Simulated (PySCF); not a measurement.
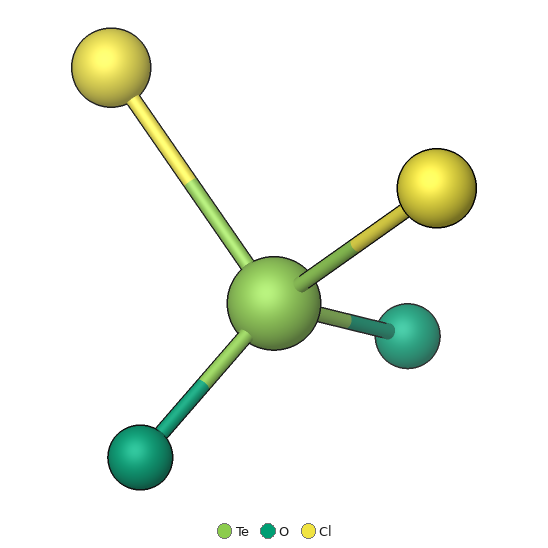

The picture shows a molecular structure as a ball-and-stick model.

The computed structure is the end point of a PBE0/def2-SVP with core potentials optimisation.

What does the picture show?

The molecule is TeCl2O2. This geometry has C2v symmetry.

The parts below concern this one geometry. Atoms keep their numbers from picture to picture.

Thermal motion

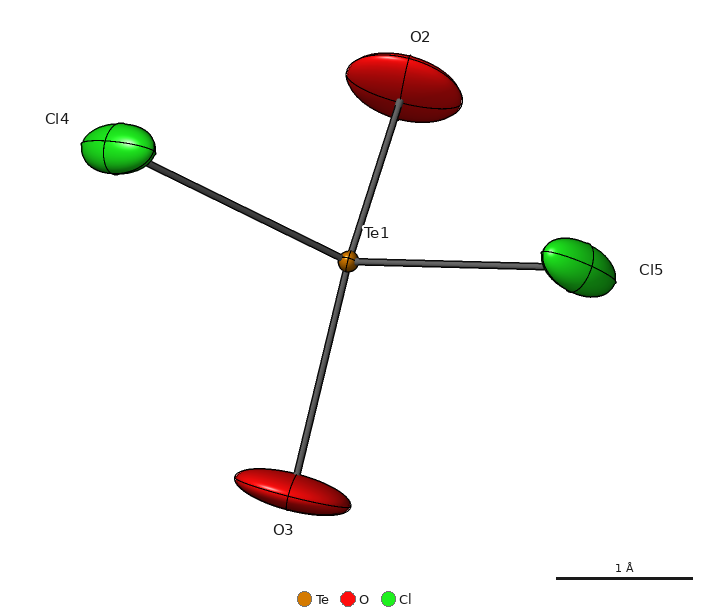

Displacement ellipsoids at the 50 % level, enlarged 2 times, from the internal vibrations of the free molecule (harmonic, no overall translation or rotation; no half-axis is drawn under 0.075 Å). Vibrations computed with RKS-based PBE0, Te def2-SVP with ECP28, O def2-SVP, Cl def2-SVP; scalar-relativistic core potentials; density fitting (PySCF 2.14.0). Temperature: 600 K.

List U_eq and the three principal root-mean-square amplitudes for each kind of atom.

| atom | U_eq (Å²) | rms amplitudes (Å) |
| --- | --- | --- |
| Te1 | 0.00074 | 0.023, 0.026, 0.032 |
| O2, O3 | 0.0126 | 0.044, 0.124, 0.142 |
| Cl4, Cl5 | 0.0062 | 0.054, 0.063, 0.109 |

Electronic properties

Method: RKS-based PBE0, Te def2-SVP with ECP28, O def2-SVP, Cl def2-SVP; scalar-relativistic core potentials; density fitting (PySCF 2.14.0).

Question: Give the harmonic zero-point energy at this level.

Answer: 20.4 kJ/mol.

Question: What is the LUMO energy (Kohn–Sham orbital)?

Answer: −4.55 eV.

Question: What is the dipole moment?

Answer: 1.54 D.

Question: Estimate the ideal-gas entropy at 298 K (rigid rotor, harmonic).

Answer: 350.1 J/(mol K).

Charges

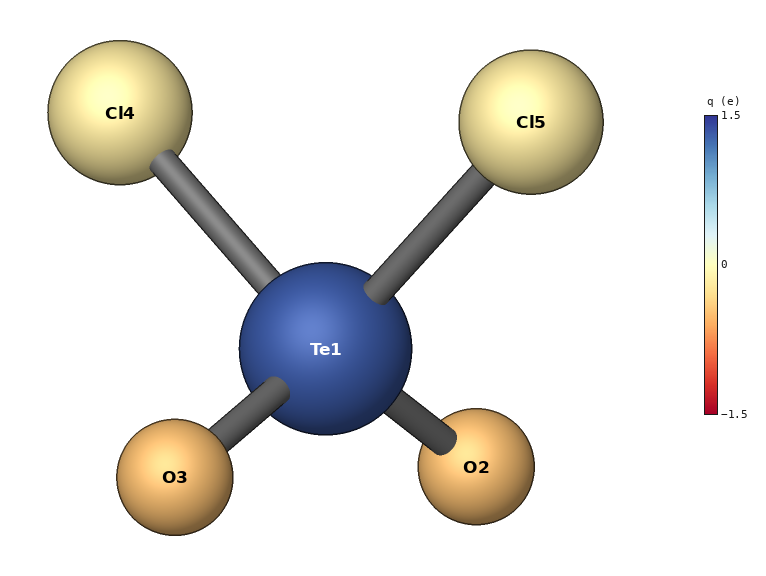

Atoms are coloured by their Mulliken charges. Level of theory: RKS-based PBE0, Te def2-SVP with ECP28, O def2-SVP, Cl def2-SVP; scalar-relativistic core potentials; density fitting (PySCF 2.14.0).

Give the Mulliken charges atom by atom.

| atom | value (e) |
| --- | --- |
| Te1 | 1.31 |
| O2 | −0.48 |
| O3 | −0.48 |
| Cl4 | −0.18 |
| Cl5 | −0.18 |

Mulliken values depend strongly on the basis set and can even reverse the polarity of a bond.

The PySCF run behind this (5 atoms in its input) took 79 s of wall time on 2 threads of Arm Neoverse N1. The host was shared with other jobs.
